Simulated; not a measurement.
# Run report: Si3H7, geometry relaxation

- system: Si3H7, multiplicity 2, SMILES [SiH3][SiH][SiH3]
- method: r2SCANh/LANL2DZ, UKS, core potentials LANL2DZ

The geometry comes from this level: PBE0-D4/def2-TZVP. Figures and captions count atoms from 1; the log counts them from 0 in places.

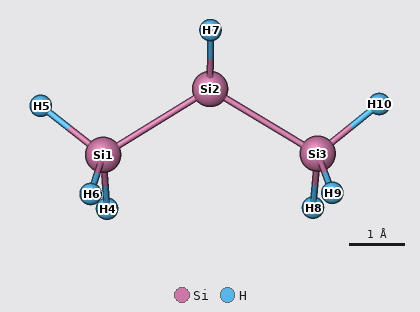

Fig. 1: The input geometry (ball-and-stick view, seen at a tilt; atoms are numbered from 1 in the order of the input). Bond lengths as drawn: H–Si 1.49 Å and Si–Si 2.32 Å.

The input
```yaml
crystal:
  periodic: [false, false, false]
  atoms:
    - symbol: Si
      position_ang: [-1.326900, 0.854900, -1.209200]
    - symbol: Si
      position_ang: [0.719400, -0.131600, -0.719600]
    - symbol: Si
      position_ang: [1.000400, -1.003300, 1.416100]
    - symbol: H
      position_ang: [-2.411900, -0.065200, -0.777100]
    - symbol: H
      position_ang: [-1.443700, 1.089800, -2.673000]
    - symbol: H
      position_ang: [-1.505500, 2.157900, -0.508900]
    - symbol: H
      position_ang: [1.885800, 0.672200, -1.184600]
    - symbol: H
      position_ang: [-0.178100, -1.849500, 1.741300]
    - symbol: H
      position_ang: [1.115000, 0.064100, 2.449300]
    - symbol: H
      position_ang: [2.228500, -1.840300, 1.468800]
basis:
  gaussian:
    orbitals: LANL2DZ.json
magnetization:
  spin_polarized: true
  initial_magnetization: 1
hamiltonian:
  xc: {name: r2SCANh}
relax: {}
```

Hardware: 1 thread of Arm Neoverse V2, 128 GiB of memory available, shared host.

Command:
```bash
dft run in.yaml --threads 1 --pin off --max-ram 2610MiB --events-out events.jsonl --progress --plain --runs-dir runs
```

What the program printed
```
The last accepted step is kept in runs//last_step.txt (removed where the run ends without a failure and the disk answers)
Functional definition: r2SCANh
  name "r2SCANh"
  parameter a = 0.1
  parameter k0 = 0.174
  parameter k1 = 0.065
  parameter a1 = 4.9479
  exchange = (1 - a)*r2scan_x(k0 = k0, k1 = k1, a1 = a1) + a*exact_x
  correlation = r2scan_c
523 factors; integrals over basis functions are off by at most 2.6e-4 eV
mean field evaluation 1: about -429.1066 eV, gradient 4.4e0 eV
mean field evaluation 2: about -429.3065 eV, gradient 1.2e0 eV
mean field evaluation 4: about -429.3226 eV, gradient 1.3e-1 eV
mean field evaluation 8: about -429.2434 eV, gradient 8.5e-3 eV
mean field -429.24344640 eV, -15.7744057037 hartree, gradient 6.4e-5 eV, S^2 0.755556; 0 other end points of the search recorded, 0 dependent functions left out
the calculation of the forces begins
reference -429.24345800 eV, -15.7744061300 hartree; 10, 9 occupied and 28, 29 virtual orbitals, 523 factors
relax step   1: F+E_penalty+E_count = -429.24344640 eV  Δ(F+E_penalty+E_count) = +0.000e0 eV  max|allowed force component| = 6.047e-2 eV/Å  Δτ_max = 0.0000 Å  (25 SCF iters, accepted)
these checks for a lower state are left out or cut short: starts, cluster_reference, orbital_swaps, neighbouring_geometries, increment
523 factors; integrals over basis functions are off by at most 2.6e-4 eV
mean field evaluation 16: about -429.3222 eV, gradient 4.7e-1 eV
mean field -429.24378921 eV, -15.7744183014 hartree, gradient 2.0e-5 eV, S^2 0.755672; 0 other end points of the search recorded, 0 dependent functions left out
the calculation of the forces begins
reference -429.24380082 eV, -15.7744187281 hartree; 10, 9 occupied and 28, 29 virtual orbitals, 523 factors
relax step   2: F+E_penalty+E_count = -429.24378921 eV  Δ(F+E_penalty+E_count) = -3.428e-4 eV  max|allowed force component| = 2.088e-2 eV/Å  Δτ_max = 0.0159 Å  (29 SCF iters, accepted)
these checks for a lower state are left out or cut short: starts, cluster_reference, orbital_swaps, neighbouring_geometries, increment
523 factors; integrals over basis functions are off by at most 2.6e-4 eV
mean field -429.24414401 eV, -15.7744313403 hartree, gradient 1.2e-5 eV, S^2 0.755631; 0 other end points of the search recorded, 0 dependent functions left out
the calculation of the forces begins
reference -429.24415562 eV, -15.7744317669 hartree; 10, 9 occupied and 28, 29 virtual orbitals, 523 factors
relax step   3: F+E_penalty+E_count = -429.24414401 eV  Δ(F+E_penalty+E_count) = -3.548e-4 eV  max|allowed force component| = 4.295e-3 eV/Å  Δτ_max = 0.0066 Å  (23 SCF iters, accepted)
523 factors; integrals over basis functions are off by at most 2.6e-4 eV
mean field evaluation 32: about -429.3070 eV, gradient 1.2e0 eV
```

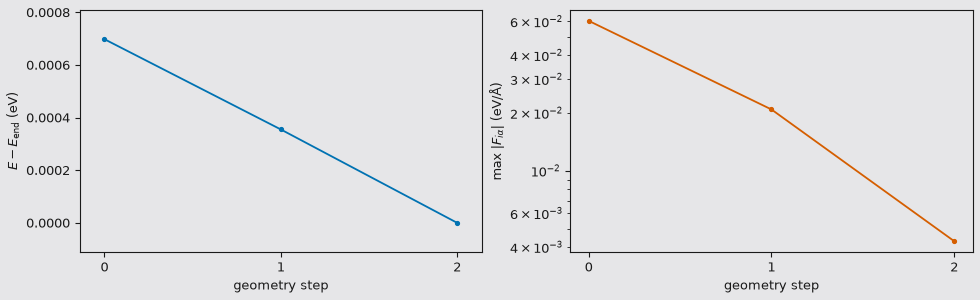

Fig. 2: Progress of the relaxation, step by step (the first geometry is step 0 here and step 1 in the log). After 2 geometry steps the energy has fallen by 0.001 eV. Largest force component: 0.06 eV/Å at the start, 0.0043 eV/Å at the end. The largest moves after the best rigid fit, 0.011 Å, are those of H4 and H8. By element the largest moves are H 0.011 Å, Si 0.008 Å. (Atoms are counted from 1 in the order of the input.)

```
mean field -429.24414401 eV, -15.7744313403 hartree, gradient 1.2e-5 eV, S^2 0.755631; 1 other end points of the search recorded, 0 dependent functions left out
the calculation of the forces begins
reference -429.24415562 eV, -15.7744317669 hartree; 10, 9 occupied and 28, 29 virtual orbitals, 523 factors
Total energy: -429.24415562 eV, -15.7744317669 hartree
Atom 0 at    -1.327969     0.853556    -1.211216 Å, force    -0.003357    -0.000327    -0.000349 eV/Å
Atom 1 at     0.723164    -0.124986    -0.718255 Å, force     0.001850     0.003436     0.000691 eV/Å
Atom 2 at     1.000871    -1.005943     1.415861 Å, force    -0.001021    -0.002490     0.002381 eV/Å
Atom 3 at    -2.419274    -0.059090    -0.782443 Å, force     0.001804     0.001525    -0.001207 eV/Å
Atom 4 at    -1.447435     1.091256    -2.673555 Å, force     0.003007    -0.000565     0.001615 eV/Å
Atom 5 at    -1.506762     2.155813    -0.510790 Å, force    -0.000615    -0.000271    -0.000292 eV/Å
Atom 6 at     1.889806     0.672625    -1.187906 Å, force    -0.003351    -0.004295    -0.000059 eV/Å
Atom 7 at    -0.172905    -1.853441     1.750130 Å, force     0.002414     0.001208    -0.000626 eV/Å
Atom 8 at     1.114970     0.061120     2.448711 Å, force    -0.000079    -0.000580     0.000323 eV/Å
Atom 9 at     2.228534    -1.841910     1.472564 Å, force    -0.000651     0.002358    -0.002477 eV/Å
Dipole moment:    -0.005292     0.023617     0.021395 e Å
```

Trajectory as extended XYZ (Å, eV, eV/Å), 3 frames, from step=1 to step=3
```
10
Properties=species:S:1:pos:R:3:forces:R:3 step=1 energy=-429.24345
Si   -1.3269    0.8549   -1.2092   -0.0184  -0.0238  -0.0064
Si    0.7194   -0.1316   -0.7196    0.0605   0.0597  -0.0117
Si    1.0004   -1.0033    1.4161   -0.0146  -0.0291  -0.0011
H    -2.4119   -0.0652   -0.7771   -0.0061   0.0301  -0.0140
H    -1.4437    1.0898   -2.6730   -0.0083  -0.0003   0.0182
H    -1.5055    2.1579   -0.5089   -0.0004  -0.0144  -0.0046
H     1.8858    0.6722   -1.1846   -0.0175  -0.0237  -0.0014
H    -0.1781   -1.8495    1.7413    0.0262   0.0053   0.0214
H     1.1150    0.0641    2.4493   -0.0042  -0.0104  -0.0088
H     2.2285   -1.8403    1.4688   -0.0171   0.0067   0.0085
10
Properties=species:S:1:pos:R:3:forces:R:3 step=2 energy=-429.24379
Si   -1.3278    0.8514   -1.2102   -0.0035   0.0150  -0.0110
Si    0.7274   -0.1206   -0.7189   -0.0209  -0.0208   0.0036
Si    0.9990   -1.0065    1.4145    0.0157  -0.0007   0.0106
H    -2.4239   -0.0570   -0.7834    0.0205  -0.0076   0.0045
H    -1.4485    1.0896   -2.6725    0.0051   0.0027   0.0015
H    -1.5055    2.1535   -0.5094   -0.0025   0.0036  -0.0021
H     1.8952    0.6751   -1.1909   -0.0180  -0.0071   0.0110
H    -0.1724   -1.8554    1.7549   -0.0010   0.0100  -0.0201
H     1.1130    0.0614    2.4465    0.0028  -0.0005   0.0041
H     2.2265   -1.8427    1.4725    0.0019   0.0053  -0.0021
10
Properties=species:S:1:pos:R:3:forces:R:3 step=3 energy=-429.24414
Si   -1.3280    0.8536   -1.2112   -0.0034  -0.0003  -0.0003
Si    0.7232   -0.1250   -0.7183    0.0019   0.0034   0.0007
Si    1.0009   -1.0059    1.4159   -0.0010  -0.0025   0.0024
H    -2.4193   -0.0591   -0.7824    0.0018   0.0015  -0.0012
H    -1.4474    1.0913   -2.6736    0.0030  -0.0006   0.0016
H    -1.5068    2.1558   -0.5108   -0.0006  -0.0003  -0.0003
H     1.8898    0.6726   -1.1879   -0.0034  -0.0043  -0.0001
H    -0.1729   -1.8534    1.7501    0.0024   0.0012  -0.0006
H     1.1150    0.0611    2.4487   -0.0001  -0.0006   0.0003
H     2.2285   -1.8419    1.4726   -0.0007   0.0024  -0.0025
```

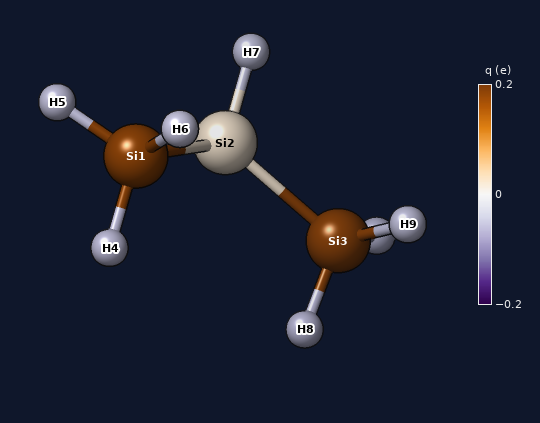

Fig. 3: Mulliken charges, as the colour of each atom (ball-and-stick view, seen at a tilt; atoms are numbered from 1 in the order of the input). By element: Si +0.02 to +0.19 and H −0.06 to −0.05 e.

Results in brief

- outcome: converged
- total energy: −15.774432 hartree
- basis functions: 38
- largest force: 0.005 eV/Å
- ⟨S²⟩: 0.756
- SCF solution under orbital rotations: stable
- dipole moment: 0.16 D
- wall time: 14 s
- peak memory: 0.18 GiB
